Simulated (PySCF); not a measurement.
Geometry relaxation of C$_{4}$H$_{6}$F$_{2}$

The run: geometry relaxation of C$_{4}$H$_{6}$F$_{2}$. Method and program: PBE0-D3(BJ)/def2-SVP geometry optimisation, gas phase (PySCF 2.14.0).

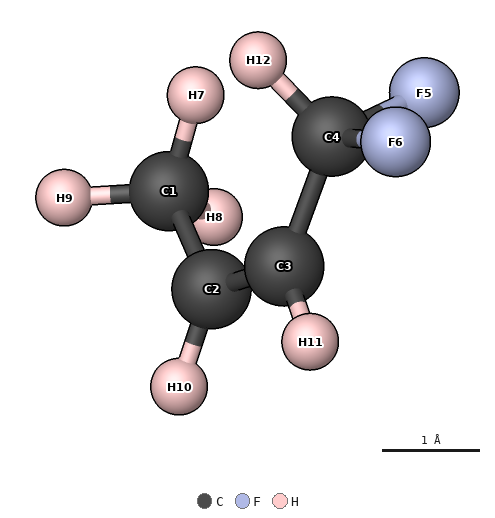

*The input geometry (ball-and-stick view, seen at a tilt; atoms are numbered from 1 in the order of the input).*

Bond lengths as drawn: C–C 1.34 to 1.52 Å, C–F 1.38 to 1.39 Å and C–H 1.07 to 1.10 Å.

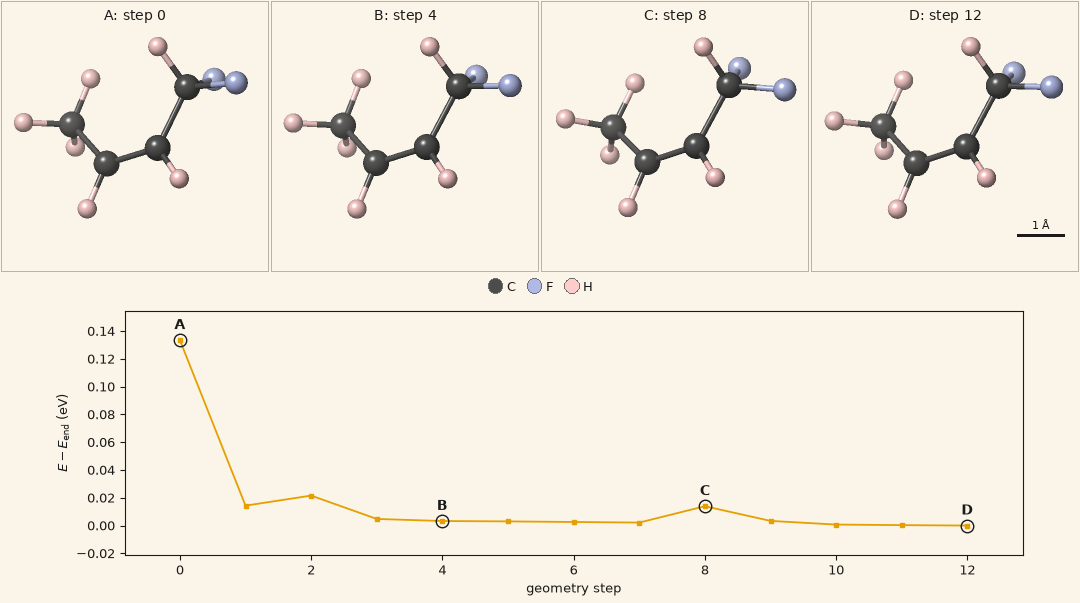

*Frames of the relaxation (ball-and-stick view, seen at a tilt) above the curves, on which the letters mark them (steps are counted from 0).*

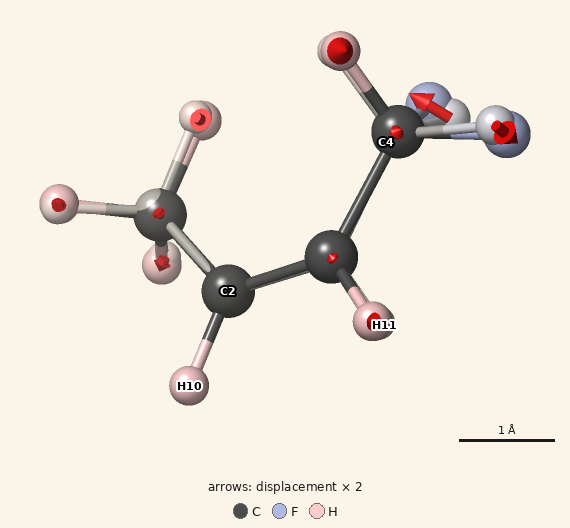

*Start (faint) and end (solid) with the displacements as red arrows, magnified 2 times (ball-and-stick view, seen at a tilt). The two geometries are laid on each other by the best rigid fit.*

F5 moves most after the best rigid fit: 0.26 Å. By element the largest moves are F 0.26 Å, H 0.23 Å, C 0.06 Å. Among the contacts that change: C4–F6 1.391 → 1.352 Å, C1–C2 1.522 → 1.492 Å, C3–H11 1.067 → 1.094 Å, C1–H7 1.071 → 1.097 Å. Among the angles that change: F5–C4–F6 104.0° → 107.7°, C3–C4–H12 116.4° → 113.1°, H7–C1–H8 110.6° → 107.5°. The energy falls by 0.133 eV in 12 geometry steps. The largest force component goes from 2.3 to 0.0072 eV/Å. (Atoms are counted from 1 in the order of the input.)

The input that produced these results follows, with the program's output.

**The input**
```
{"job": {"xc": "PBE0", "basis": "def2-SVP", "d3": "d3bj", "grid": 1, "shake": 0.01, "kind": "geom"}, "charge": 0, "multiplicity": 1}
C      1.579820    -0.379040    -0.112280
C      0.601950     0.732240    -0.466890
C     -0.712390     0.754460    -0.220450
C     -1.401670    -0.337310     0.487430
F     -1.469080    -1.494130    -0.255210
F     -2.732900     0.016490     0.682940
H      1.104220    -1.132920     0.481940
H      1.952670    -0.800970    -1.037730
H      2.410900     0.061630     0.441840
H      1.040330     1.574550    -0.978900
H     -1.325080     1.576930    -0.515720
H     -1.009080    -0.600200     1.484000
```

The first line tells a small driver script what to run in PySCF; the rest is the geometry in Å.

Command:
```bash
OMP_NUM_THREADS=1 python <driver script> task.json out
```

**The program's output**
```
step   0  E = -355.05457066  max force = 0.045522
step   1  E = -355.05894849  max force = 0.008688
step   2  E = -355.05868244  max force = 0.006608
step   3  E = -355.05930018  max force = 0.002447
step   4  E = -355.05935549  max force = 0.000827
step   5  E = -355.05936523  max force = 0.001294
step   6  E = -355.05938070  max force = 0.000628
step   7  E = -355.05939694  max force = 0.000704
step   8  E = -355.05896361  max force = 0.008324
step   9  E = -355.05935225  max force = 0.003993
step  10  E = -355.05944933  max force = 0.001436
step  11  E = -355.05946431  max force = 0.001109
step  12  E = -355.05947535  max force = 0.000139
optimisation converged
```

**Trajectory as extended XYZ (Å, eV, eV/Å), 13 frames, from step=0 to step=12**
```
12
Properties=species:S:1:pos:R:3:forces:R:3 step=0 energy=-9661.52698
C     1.5798   -0.3790   -0.1123   -0.9147   1.7180  -0.2687
C     0.6019    0.7322   -0.4669    0.2264  -0.8167   0.3881
C    -0.7124    0.7545   -0.2205    1.1876  -0.5896   0.1606
C    -1.4017   -0.3373    0.4874   -2.3408  -0.8267  -0.0567
F    -1.4691   -1.4941   -0.2552    0.4942   0.5291   0.3339
F    -2.7329    0.0165    0.6829    1.0741  -0.0072   0.0103
H     1.1042   -1.1329    0.4819   -0.2541  -0.8405   0.4380
H     1.9527   -0.8010   -1.0377    0.3288  -0.3972  -0.4009
H     2.4109    0.0616    0.4418    0.3518  -0.0311   0.1111
H     1.0403    1.5745   -0.9789    0.1833   0.5198  -0.3416
H    -1.3251    1.5769   -0.5157   -0.5518   0.7396  -0.3002
H    -1.0091   -0.6002    1.4840    0.2152   0.0025  -0.0739
12
Properties=species:S:1:pos:R:3:forces:R:3 step=1 energy=-9661.64611
C     1.5685   -0.2889   -0.0465   -0.1145   0.0201   0.0180
C     0.5873    0.7750   -0.4188    0.0785  -0.0083  -0.0909
C    -0.7355    0.7293   -0.2402   -0.1455   0.0669   0.0607
C    -1.4457   -0.4071    0.4344    0.4467   0.1137  -0.0009
F    -1.1642   -1.5716   -0.2022   -0.1776  -0.2419  -0.0660
F    -2.7775   -0.2154    0.4012   -0.0837  -0.0206   0.0047
H     1.1087   -1.1050    0.5306    0.0987   0.0405  -0.0741
H     1.9951   -0.7277   -0.9664    0.0167  -0.0028   0.1009
H     2.4061    0.1311    0.5313    0.0390   0.0077  -0.0112
H     1.0040    1.6551   -0.9269   -0.0504  -0.0414   0.0339
H    -1.3827    1.5392   -0.5934    0.0552   0.0029   0.0639
H    -1.1283   -0.5428    1.4885   -0.1631   0.0632  -0.0390
12
Properties=species:S:1:pos:R:3:forces:R:3 step=2 energy=-9661.63887
C     1.6438   -0.2701   -0.0571   -0.2435  -0.0446   0.0370
C     0.5955    0.7367   -0.4031    0.1102   0.0113  -0.0751
C    -0.7276    0.6837   -0.2197   -0.1242   0.0050  -0.0128
C    -1.5129   -0.4157    0.4331    0.3398  -0.1635   0.0197
F    -1.3186   -1.6075   -0.1936    0.0655   0.0608   0.0033
F    -2.8298   -0.1368    0.3724   -0.1024   0.0863  -0.0221
H     1.2546   -1.1147    0.5254   -0.0251  -0.0403   0.0243
H     2.0793   -0.6831   -0.9825    0.0216   0.0113   0.0133
H     2.4697    0.1987    0.5010   -0.0115   0.0061   0.0006
H     0.9747    1.6318   -0.9104   -0.0187   0.0311   0.0039
H    -1.3480    1.5137   -0.5702   -0.0012   0.0255   0.0141
H    -1.2450   -0.5655    1.4964   -0.0105   0.0110  -0.0062
12
Properties=species:S:1:pos:R:3:forces:R:3 step=3 energy=-9661.65568
C     1.6001   -0.2773   -0.0485   -0.0685   0.0178   0.0141
C     0.5925    0.7605   -0.4161    0.0473  -0.0382  -0.0425
C    -0.7294    0.7079   -0.2325   -0.0595  -0.0156  -0.0132
C    -1.4688   -0.4162    0.4283    0.1259  -0.0668  -0.0151
F    -1.2508   -1.6001   -0.2059    0.0442   0.0744   0.0125
F    -2.7950   -0.1731    0.3884   -0.1028   0.0340  -0.0046
H     1.1749   -1.1060    0.5321   -0.0131  -0.0147   0.0054
H     2.0382   -0.7100   -0.9632    0.0285  -0.0031   0.0050
H     2.4316    0.1680    0.5205    0.0051  -0.0013   0.0017
H     0.9892    1.6485   -0.9224   -0.0047   0.0100   0.0146
H    -1.3649    1.5294   -0.5759   -0.0044   0.0032   0.0226
H    -1.1821   -0.5604    1.4869    0.0021   0.0004  -0.0004
12
Properties=species:S:1:pos:R:3:forces:R:3 step=4 energy=-9661.65718
C     1.5849   -0.2803   -0.0423   -0.0333  -0.0039   0.0130
C     0.5882    0.7637   -0.4212    0.0206   0.0392  -0.0425
C    -0.7348    0.7176   -0.2410    0.0157  -0.0332   0.0307
C    -1.4547   -0.4151    0.4225    0.0193  -0.0062  -0.0199
F    -1.2143   -1.5903   -0.2164   -0.0277  -0.0070   0.0037
F    -2.7875   -0.1928    0.3897    0.0035  -0.0153  -0.0013
H     1.1466   -1.1060    0.5333    0.0088  -0.0022  -0.0064
H     2.0345   -0.7175   -0.9497    0.0079   0.0045   0.0067
H     2.4129    0.1593    0.5365   -0.0028   0.0068   0.0042
H     0.9935    1.6515   -0.9206    0.0026   0.0040  -0.0026
H    -1.3751    1.5378   -0.5780    0.0133   0.0060   0.0122
H    -1.1585   -0.5569    1.4789   -0.0279   0.0072   0.0023
12
Properties=species:S:1:pos:R:3:forces:R:3 step=5 energy=-9661.65745
C     1.5844   -0.2772   -0.0398    0.0381   0.0084  -0.0128
C     0.5921    0.7679   -0.4244   -0.0346  -0.0630   0.0333
C    -0.7304    0.7125   -0.2411   -0.0148   0.0665  -0.0187
C    -1.4553   -0.4191    0.4187    0.0094  -0.0180  -0.0069
F    -1.2181   -1.5951   -0.2194   -0.0079  -0.0029   0.0031
F    -2.7879   -0.1930    0.3810    0.0214  -0.0027  -0.0117
H     1.1426   -1.1038    0.5319   -0.0008   0.0050  -0.0057
H     2.0422   -0.7140   -0.9432    0.0095   0.0026   0.0034
H     2.4081    0.1624    0.5454    0.0009  -0.0007   0.0090
H     0.9958    1.6582   -0.9208   -0.0063  -0.0073   0.0018
H    -1.3711    1.5339   -0.5737   -0.0069   0.0094   0.0023
H    -1.1667   -0.5616    1.4769   -0.0080   0.0026   0.0029
12
Properties=species:S:1:pos:R:3:forces:R:3 step=6 energy=-9661.65787
C     1.5895   -0.2758   -0.0369    0.0141  -0.0019  -0.0048
C     0.5915    0.7642   -0.4207   -0.0107  -0.0088   0.0065
C    -0.7316    0.7114   -0.2420    0.0145   0.0019   0.0007
C    -1.4593   -0.4210    0.4140   -0.0323  -0.0096  -0.0052
F    -1.2226   -1.5987   -0.2211    0.0242   0.0158   0.0057
F    -2.7910   -0.1930    0.3681   -0.0145   0.0031  -0.0108
H     1.1517   -1.1079    0.5294   -0.0076  -0.0015   0.0008
H     2.0553   -0.7055   -0.9395    0.0041   0.0067  -0.0012
H     2.4072    0.1677    0.5536   -0.0040  -0.0007   0.0095
H     0.9942    1.6566   -0.9140    0.0026  -0.0008  -0.0036
H    -1.3696    1.5352   -0.5742   -0.0041  -0.0001   0.0034
H    -1.1797   -0.5621    1.4748    0.0137  -0.0041  -0.0009
12
Properties=species:S:1:pos:R:3:forces:R:3 step=7 energy=-9661.65831
C     1.5929   -0.2735   -0.0299   -0.0012  -0.0111   0.0092
C     0.5917    0.7633   -0.4142    0.0069   0.0251  -0.0135
C    -0.7324    0.7098   -0.2442    0.0152  -0.0203   0.0114
C    -1.4641   -0.4241    0.4047   -0.0362   0.0092   0.0002
F    -1.2123   -1.6022   -0.2225    0.0205  -0.0042  -0.0039
F    -2.7964   -0.2019    0.3387   -0.0005  -0.0061  -0.0103
H     1.1546   -1.1144    0.5228   -0.0058  -0.0020   0.0007
H     2.0739   -0.6901   -0.9308   -0.0032   0.0110  -0.0003
H     2.3998    0.1706    0.5752   -0.0060  -0.0010   0.0089
H     0.9951    1.6593   -0.9005    0.0039   0.0001  -0.0084
H    -1.3685    1.5347   -0.5776    0.0009   0.0001   0.0080
H    -1.1987   -0.5604    1.4700    0.0055  -0.0009  -0.0021
12
Properties=species:S:1:pos:R:3:forces:R:3 step=8 energy=-9661.64652
C     1.6309   -0.2233    0.1077   -0.1075  -0.1468   0.1025
C     0.5950    0.7636   -0.3106    0.1975   0.4280  -0.1634
C    -0.7379    0.6848   -0.2855    0.0378  -0.3345   0.1203
C    -1.5187   -0.4877    0.2273   -0.1914   0.2669   0.0118
F    -1.0350   -1.6607   -0.2365    0.0604  -0.1971  -0.0846
F    -2.8064   -0.3771   -0.1844    0.0695  -0.0733   0.0594
H     1.2045   -1.1854    0.4179    0.0203   0.0024   0.0260
H     2.3465   -0.4190   -0.7091   -0.0906   0.0472  -0.0185
H     2.2286    0.1898    0.9389   -0.0267  -0.0159  -0.0065
H     0.9998    1.7131   -0.6813    0.0314   0.0216  -0.0539
H    -1.3505    1.5255   -0.6263    0.0437  -0.0173   0.0496
H    -1.5210   -0.5524    1.3334   -0.0443   0.0188  -0.0426
12
Properties=species:S:1:pos:R:3:forces:R:3 step=9 energy=-9661.65709
C     1.6121   -0.2495    0.0354   -0.0646  -0.0676   0.0637
C     0.5946    0.7650   -0.3636    0.0970   0.2053  -0.1018
C    -0.7358    0.6984   -0.2633    0.0231  -0.1590   0.0550
C    -1.4928   -0.4549    0.3213   -0.0911   0.1299   0.0226
F    -1.1209   -1.6322   -0.2364    0.0226  -0.1139  -0.0562
F    -2.8165   -0.2879    0.0893    0.0505  -0.0300   0.0463
H     1.1697   -1.1522    0.4755    0.0091  -0.0012   0.0026
H     2.2093   -0.5639   -0.8373   -0.0414   0.0273  -0.0059
H     2.3262    0.1867    0.7539   -0.0160  -0.0043  -0.0017
H     1.0014    1.6869   -0.7957    0.0145   0.0089  -0.0307
H    -1.3607    1.5302   -0.6020    0.0245  -0.0048   0.0267
H    -1.3509   -0.5553    1.4146   -0.0281   0.0094  -0.0206
12
Properties=species:S:1:pos:R:3:forces:R:3 step=10 energy=-9661.65974
C     1.6013   -0.2606    0.0033   -0.0269  -0.0225   0.0254
C     0.5942    0.7667   -0.3906    0.0310   0.0738  -0.0314
C    -0.7334    0.7035   -0.2538    0.0063  -0.0500   0.0172
C    -1.4779   -0.4407    0.3627   -0.0306   0.0525   0.0238
F    -1.1634   -1.6186   -0.2334    0.0019  -0.0459  -0.0258
F    -2.8090   -0.2471    0.2171    0.0412  -0.0227  -0.0031
H     1.1562   -1.1328    0.4989    0.0008  -0.0012  -0.0025
H     2.1421   -0.6265   -0.8857   -0.0145   0.0121   0.0010
H     2.3622    0.1794    0.6686   -0.0091   0.0005   0.0022
H     1.0000    1.6754   -0.8510    0.0023   0.0014  -0.0116
H    -1.3651    1.5319   -0.5876    0.0082   0.0002   0.0094
H    -1.2715   -0.5594    1.4433   -0.0106   0.0017  -0.0046
12
Properties=species:S:1:pos:R:3:forces:R:3 step=11 energy=-9661.66014
C     1.6009   -0.2558    0.0106   -0.0189  -0.0154   0.0202
C     0.5942    0.7706   -0.3867    0.0241   0.0570  -0.0212
C    -0.7337    0.7017   -0.2563    0.0057  -0.0388   0.0142
C    -1.4775   -0.4465    0.3538   -0.0281   0.0438   0.0149
F    -1.1496   -1.6237   -0.2370    0.0040  -0.0398  -0.0204
F    -2.8077   -0.2618    0.1928    0.0267  -0.0146   0.0014
H     1.1532   -1.1342    0.4926    0.0019  -0.0009  -0.0025
H     2.1548   -0.6108   -0.8746   -0.0112   0.0093   0.0001
H     2.3510    0.1819    0.6898   -0.0058   0.0006   0.0009
H     0.9998    1.6821   -0.8417    0.0014   0.0006  -0.0104
H    -1.3666    1.5297   -0.5887    0.0058  -0.0014   0.0071
H    -1.2831   -0.5620    1.4369   -0.0056  -0.0005  -0.0044
12
Properties=species:S:1:pos:R:3:forces:R:3 step=12 energy=-9661.66044
C     1.6001   -0.2441    0.0219    0.0006   0.0035  -0.0016
C     0.5930    0.7796   -0.3816    0.0011  -0.0005   0.0072
C    -0.7349    0.6970   -0.2589   -0.0016   0.0008  -0.0013
C    -1.4749   -0.4593    0.3405    0.0012   0.0046   0.0040
F    -1.1281   -1.6345   -0.2466   -0.0007  -0.0013  -0.0033
F    -2.8038   -0.2884    0.1620   -0.0032  -0.0007   0.0016
H     1.1500   -1.1315    0.4841    0.0018  -0.0005  -0.0012
H     2.1722   -0.5827   -0.8577    0.0019   0.0005  -0.0003
H     2.3336    0.1907    0.7206    0.0007   0.0011  -0.0007
H     0.9954    1.6950   -0.8315   -0.0017   0.0006   0.0017
H    -1.3726    1.5228   -0.5873   -0.0022  -0.0033  -0.0049
H    -1.2943   -0.5735    1.4260    0.0021  -0.0048  -0.0010
```

**Summary**

- outcome: converged
- total energy: −355.059475 hartree
- dipole moment: 2.41 D
- point group: C1
- hardware: 1 CPU thread, shared host
- wall time: 97 s
- peak memory: 0.47 GiB

Hardware: one thread of Arm Neoverse N1. The machine was shared with other jobs.
